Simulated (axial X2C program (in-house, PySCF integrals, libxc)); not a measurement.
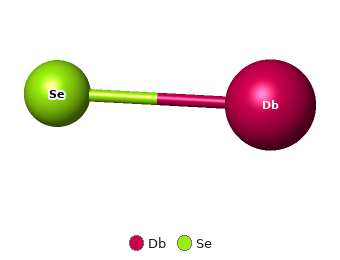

The molecule at the reference distance of 2.271 Å.

## Relativistic diatomic calculation, with input and output: DbSe⁺

- system: DbSe⁺. The reference is closed-shell DbSe⁺; the roots are vertical excitation energies. The distance is the PBE0 minimum at charge 1.
- method: EOM-EE-CCSD, two-component X2C with atomic mean-field Coulomb and Gaunt terms, Db dyall-acv3z, Se dyall-acv3z (cores contracted) (axial X2C program (in-house, PySCF integrals, libxc))

Results in brief:

- outcome: converged
- HF energy of the reference DbSe⁺: −42058.14417 hartree
- MP2 energy of the reference DbSe⁺: −42058.62997 hartree
- CCSD energy of the reference DbSe⁺ (with the MP2 share of the virtual spinors left out of the coupled-cluster step): −42058.63027 hartree
- CCSD(T) energy of the reference DbSe⁺: −42058.65283 hartree
- T1 diagnostic (spinor form; for a closed shell √2 times the usual value): 0.043
- hardware: 1 thread of Arm Neoverse V2, 24 GiB of memory available, shared host
- wall time: 90 s
- peak memory: 1.2 GiB

Input file:
```
{"zs": [105, 34], "q": 1, "bas": ["dyall-acv3z", "dyall-acv3z"], "r0": 2.43, "eom": "ee", "thr": -2.0, "nmax": 88}
```

The line is the task of a batch: nuclear charges, charge, bases, a first guess of the distance and further settings. This report covers the levels named above. The log is that of the reference distance 2.271 Å.

Launched within a batch (the task file carries these settings):
```bash
python <driver script> task.json out
```

The program's output:
```
two-component X2C + atomic mean field  HF
basis functions 349  fitting functions 1668  grid points 5799
iter        total energy     max residual
   1     -42058.077300280     2.81e+00
   2     -42058.140349837     1.78e-02
   3     -42058.141342135     2.57e-01
   4     -42058.143962240     2.35e-02
   5     -42058.144070763     1.02e-02
   6     -42058.144142884     7.67e-03
   7     -42058.144162708     8.21e-04
   8     -42058.144169251     1.41e-03
   9     -42058.144171872     1.04e-03
  10     -42058.144172623     1.51e-04
  11     -42058.144173038     4.16e-04
  12     -42058.144173216     3.01e-04
  13     -42058.144173255     5.02e-05
  14     -42058.144173263     2.56e-05
  15     -42058.144173265     2.94e-05
  16     -42058.144173265     6.26e-06
  17     -42058.144173265     2.04e-06
  18     -42058.144173265     2.67e-06
  19     -42058.144173265     8.24e-07
converged
one-electron -58460.88893459  Coulomb 16326.24979131  exact exchange -705.23624943  xc functional 0.00000000  nuclear repulsion 831.86377939  atomic mean-field constant -50.13255994
correlated 18  virtual 410  natural virtual 84  E(MP2) -0.485796160  MP2 remainder -0.126769798
iter   CCSD correlation   residual
   1     -0.336160958   2.57e-01
   2     -0.352291578   1.58e-01
   3     -0.358204382   6.04e-02
   4     -0.358984387   2.66e-02
   5     -0.359213444   1.28e-02
   6     -0.359297901   5.79e-03
   7     -0.359309070   3.03e-03
   8     -0.359326150   1.49e-03
   9     -0.359326132   8.50e-04
  10     -0.359326288   4.86e-04
  11     -0.359324848   2.60e-04
  12     -0.359324788   1.40e-04
  13     -0.359323962   8.20e-05
  14     -0.359324524   4.56e-05
  15     -0.359324145   2.31e-05
  16     -0.359324344   1.09e-05
  17     -0.359324264   5.59e-06
  18     -0.359324274   3.42e-06
(T) -0.022558069745047923  T1 0.0433  D1 0.0853  max T2 0.121
EOM-EE-CCSD roots
2*Omega      energy/Eh   energy/eV  one-particle weight
    0       0.06779209      1.8447      0.959
    0       0.07101493      1.9324      0.956
    0       0.07502275      2.0415      0.916
    0       0.08015819      2.1812      0.909
    0       0.10921585      2.9719      0.929
    2       0.01840302      0.5008      0.970
    2       0.07591672      2.0658      0.945
    2       0.08974761      2.4422      0.919
    2       0.10121997      2.7543      0.913
    4       0.02865575      0.7798      0.968
    4       0.08605470      2.3417      0.928
    4       0.09260852      2.5200      0.921
    6       0.04820138      1.3116      0.970
```

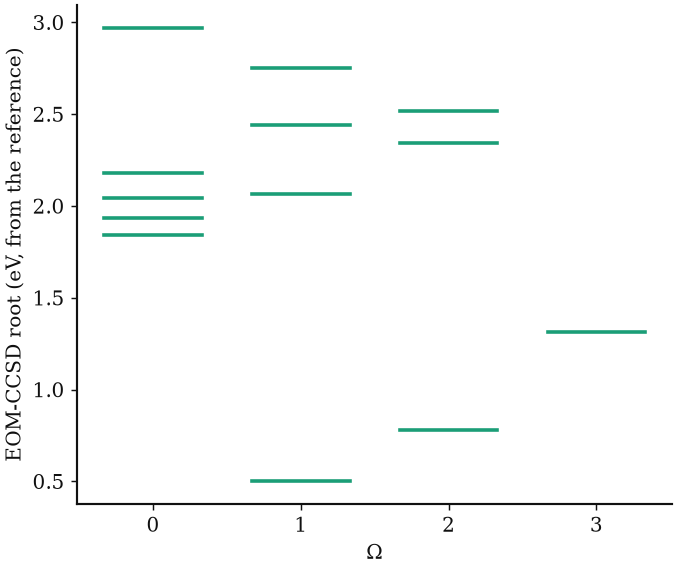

EOM-CCSD roots by Ω at 2.27 Å. The lowest has Ω = 1 and lies at 0.501 eV, with one-particle weight 0.97.
